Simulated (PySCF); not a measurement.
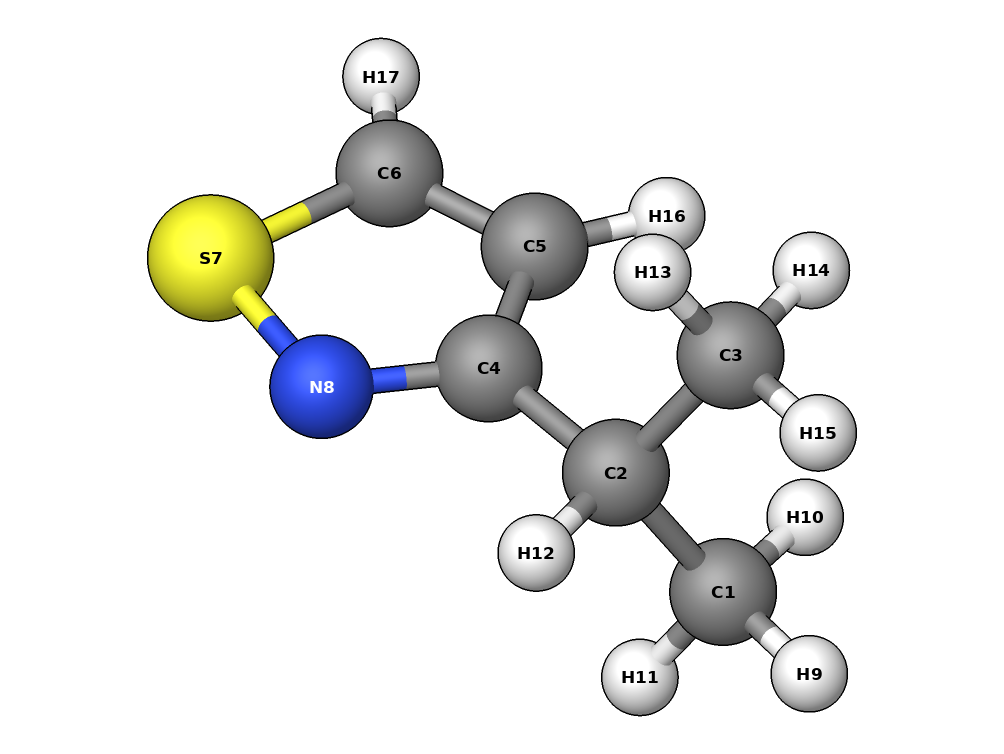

Every bond is drawn as one stick. Computed geometry: PBE0-D3(BJ)/def2-SVP optimisation. No frequency run is at hand to confirm it as a minimum. Computed with PBE0/pcSseg-1 in acetone (IEF-PCM) (PySCF 2.14.0).

List the Mayer bond orders of C1–C2, C2–C3, C2–C4, C4–C5, C4–N8, C5–C6, C6–S7, S7–N8 (bonds between heavy atoms, one of each equivalent set). Atoms whose distances differ by more than 0.02 Å in this geometry are listed apart.

```csv
bond,Mayer order,length (Å)
C1–C2,1.03,1.528
C2–C3,1.03,1.528
C2–C4,0.98,1.506
C4–C5,1.20,1.432
C4–N8,1.61,1.316
C5–C6,1.57,1.369
C6–S7,1.20,1.709
S7–N8,1.15,1.657
```

Cost: the PBE0/pcSseg-1 NMR shielding run behind this (17 atoms in its input) needed 27 s of wall time on one thread of Arm Neoverse V1, with a peak memory of 0.98 GiB. The host was shared, so the time is rough.
